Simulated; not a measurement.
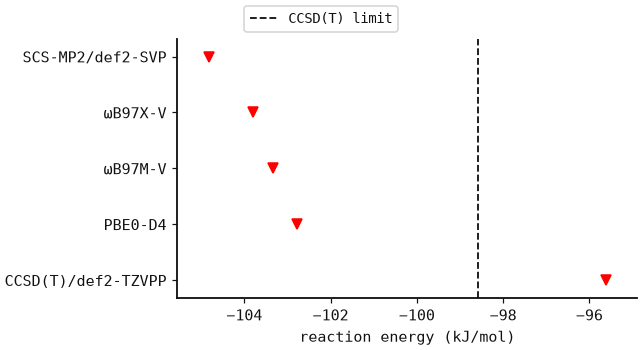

Electronic reaction energy of C₃H₁₀Ge (C[CH2][GeH2][CH3]) + HCl (Cl) → C₂H₇ClGe (C[CH2][GeH2][Cl]) + CH₄ (C) (SMILES in brackets) at several levels (functionals in def2-TZVPP unless a basis is named), isolated molecules at PBE0-D4 triple-zeta geometries, minima by their frequencies, no zero-point or thermal terms. The line is frozen-core CCSD(T) at the basis limit (MP2 extrapolated from triple and quadruple zeta, plus CCSD(T) less MP2 in a smaller set). The distance of SCS-MP2/def2-SVP and CCSD(T)/def2-TZVPP to the limit includes basis error.

**What range do the values span, the line included?**

From −104.8 kJ/mol (SCS-MP2/def2-SVP) to −95.6 kJ/mol (CCSD(T)/def2-TZVPP).

**Give the values.**

```csv
level,kJ/mol,less CCSD(T) limit
SCS-MP2/def2-SVP,−104.8,−6.2
ωB97X-V,−103.8,−5.2
ωB97M-V,−103.3,−4.7
PBE0-D4,−102.8,−4.2
CCSD(T)/def2-TZVPP,−95.6,3.0
CCSD(T) limit,−98.6,0.0
```

Caveats: no scalar relativity up to krypton; outer-core shells are correlated without core-valence functions, which makes the correlated values less sure; one conformer of each flexible molecule.
